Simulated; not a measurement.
# STM images of Pb(331)

Constant-current images of Pb(331), simulated with PBEsol, 18 × 8 k-points in the plane, at a sample bias of −0.3 V and +0.3 V. Heights count from the topmost atom.

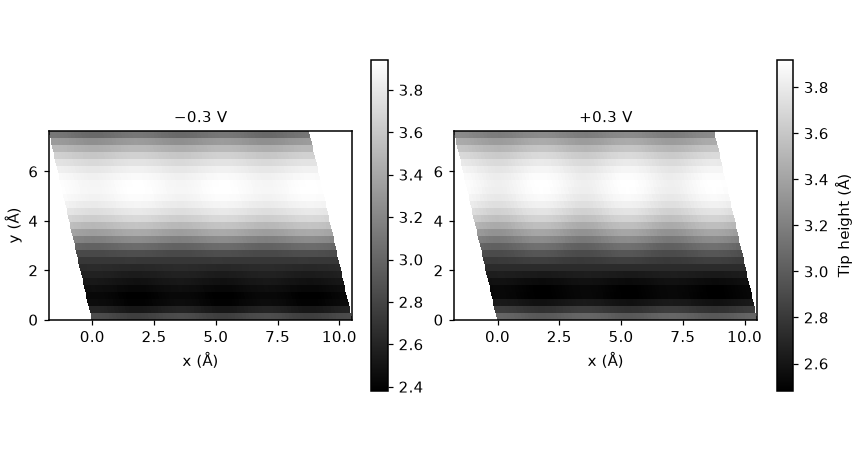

At −0.3 V, where electrons tunnel out of filled states of the sample, the tip stands highest along rows of Pb atoms, the edges of this face's steps, and its height varies by 1.56 Å. At +0.3 V, where electrons tunnel into empty states of the sample, the tip stands highest along rows of Pb atoms, the edges of this face's steps, and its height varies by 1.44 Å. Both polarities show the maximum at the same kind of site. The images rest on the density of states at the tip's centre (Tersoff–Hamann), without a real tip's shape or forces.

The run (SCF and DOS, PBEsol, Pb, 8 atoms, k-mesh 18×8×1, cutoff 420 eV) took 2.9 min on 4 threads of Arm Neoverse V1, shared host.
